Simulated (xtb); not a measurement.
**C2H6BCl (chlorodimethylborane) at GFN-FF**

Aim: a geometry optimisation of C2H6BCl (chlorodimethylborane). 

The results are computed with xtb 6.7.1 later snapshot.

6 further runs of the same task are left out: 6 set aside as unsound or not needed.

**1. Starting point**

C2H6BCl: 10 atoms, total charge 0, spin state singlet. As SMILES, `CB(C)Cl`. All atoms were displaced at random from a relaxed shape. The run starts from this shape.

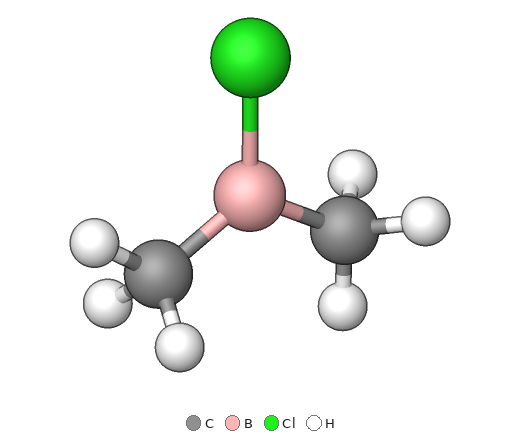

The structure, seen from a chosen angle (carbon grey, boron pink, chlorine green, hydrogen white).

**2. A structure relaxation at GFN-FF**

struc.xyz

```xyz
10

C     -0.296710     1.063070    -0.695490
B     -0.312100    -0.349300    -0.243500
C      0.541170    -0.792580     0.958050
Cl    -1.332750    -1.566180    -1.107540
H      0.614060     1.444440    -1.048750
H     -0.613110     1.813520    -0.047840
H     -0.911820     1.288080    -1.631200
H     -0.058190    -1.251480     1.725800
H      1.214480    -1.607750     0.687500
H      1.093620    -0.108250     1.427240
```

Launch:

```
$ xtb -o tight --gff --parallel 1 -- struc.xyz > out.txt
```

What it wrote:

```text
* xtb version 6.7.1
[...]
   *** GEOMETRY OPTIMIZATION CONVERGED AFTER 45 ITERATIONS ***
[...]
         ::                     SUMMARY                     ::
         :::::::::::::::::::::::::::::::::::::::::::::::::::::
         :: total energy              -1.222274060666 Eh    ::
         :: gradient norm              0.000259828043 Eh/a0 ::
         ::.................................................::
         :: bond energy               -1.262631699251 Eh    ::
         :: angle energy               0.000740999075 Eh    ::
         :: torsion energy             0.000255693233 Eh    ::
         :: repulsion energy           0.052864095613 Eh    ::
         :: electrostat energy        -0.009154473894 Eh    ::
         :: dispersion energy         -0.004167598899 Eh    ::
         :: HB energy                  0.000000000000 Eh    ::
         :: XB energy                  0.000000000000 Eh    ::
         :: bonded atm energy         -0.000181076543 Eh    ::
         :: external energy            0.000000000000 Eh    ::
         :: add. restraining           0.000000000000 Eh    ::
         :: total charge               0.000000000000 e     ::
[...]
molecular dipole:
                 x           y           z       tot (Debye)
 q only:        0.524       0.535       0.349       2.100
           -------------------------------------------------
          |                Geometry Summary                 |
[...]
          | TOTAL ENERGY               -1.222274060666 Eh   |
          | GRADIENT NORM               0.000259828043 Eh/α |
           -------------------------------------------------
########################################################################
[WARNING] Runtime exception occurred
-1- gfnff_setup: Could not read topology file.
########################################################################
[...]
```

Standard error:

```text
normal termination of xtb
```

It took 0.026 s on 1 thread of Arm Neoverse N1, shared host.

The path in brief:

```tsv
step	energy from the first frame kept (eV)
0	0.0000
2	-0.4627
4	-0.5037
6	-0.5111
8	-0.5128
10	-0.5134
12	-0.5137
14	-0.5138
16	-0.5141
18	-0.5146
20	-0.5153
22	-0.5156
24	-0.5160
26	-0.5165
28	-0.5148
30	-0.5177
32	-0.5187
34	-0.5187
36	-0.5193
38	-0.5196
40	-0.5199
42	-0.5203
44	-0.5204
```

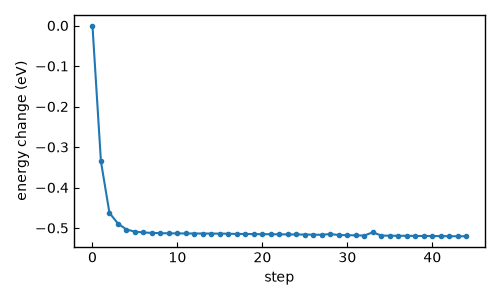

Energy along the run.

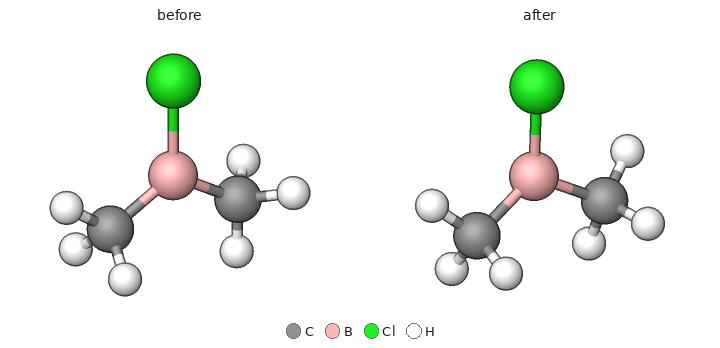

Before and after, at one scale.

After the run. Bond lengths: C1–B2 1.557 Å, B2–C3 1.557 Å, B2–Cl4 1.744 Å, C1–H5 1.086 Å, C1–H6 1.086 Å, C1–H7 1.086 Å, C3–H8 1.086 Å, C3–H9 1.086 Å, C3–H10 1.086 Å. Some angles: C1–B2–C3 121.5°, C1–B2–Cl4 117.5°, C3–B2–Cl4 117.4°, B2–C1–H5 110.1°, B2–C1–H6 110.5°, B2–C1–H7 108.8°, B2–C3–H8 108.9°, B2–C3–H9 109.7°, B2–C3–H10 110.8°, H5–C1–H6 109.3°.

**3. Results**

At GFN-FF:

```
                           quantity          value
     steric energy (arbitrary zero)    -1.22227 Eh
dipole moment (from atomic charges)         2.10 D
                  dispersion energy  -10.94 kJ/mol
```

**Reading.** At the final geometry: Bond lengths: C1–B2 1.557 Å, B2–C3 1.557 Å, B2–Cl4 1.744 Å, C1–H5 1.086 Å, C1–H6 1.086 Å, C1–H7 1.086 Å, C3–H8 1.086 Å, C3–H9 1.086 Å, C3–H10 1.086 Å. Some angles: C1–B2–C3 121.5°, C1–B2–Cl4 117.5°, C3–B2–Cl4 117.4°, B2–C1–H5 110.1°, B2–C1–H6 110.5°, B2–C1–H7 108.8°, B2–C3–H8 108.9°, B2–C3–H9 109.7°, B2–C3–H10 110.8°, H5–C1–H6 109.3°. The optimisation took 45 steps and changed the energy by -0.520 eV.
